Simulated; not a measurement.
# Unstable phonons of AlH₃

AlH₃ (space group Pm3̄m, No. 221), a = 3.384 Å. The phonons were computed with LDA from force constants that density-functional perturbation theory gave on 4 × 4 × 4 wavevectors (a plane-wave cutoff of 844 eV and 12 × 12 × 12 k-points), at the computed lattice constants.

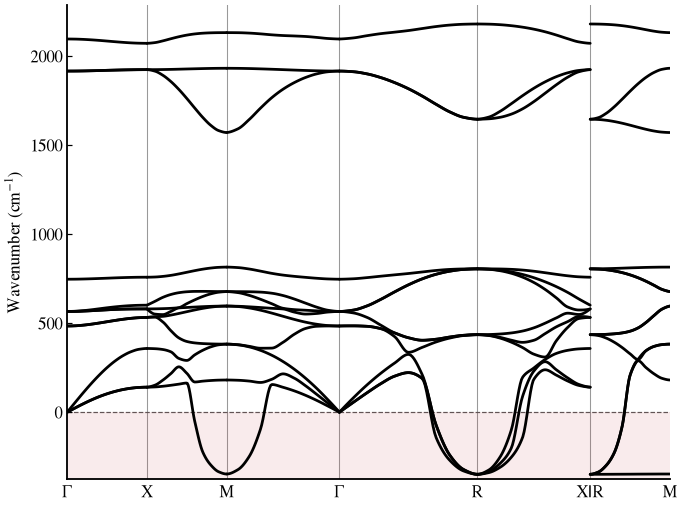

Imaginary frequencies are drawn below zero, as usual. Three branches dip below zero; the softest mode has 349i cm⁻¹, at R. A static lattice of this kind isn't a minimum of the energy with LDA: displacing the atoms along the softest mode lowers it. In it H has 100 % of the kinetic energy. Interpolated over the whole Brillouin zone, roughly 3 % of the modes are imaginary.

The structure was drawn up for calculations; no measured crystal of this kind stands behind it.

Measured cost: 12 min on 2 threads of Arm Neoverse V1, shared host (DFPT phonons, LDA, AlH3, 4 atoms, k-mesh 12×12×12, cutoff 843.6 eV, q-mesh 4×4×4).
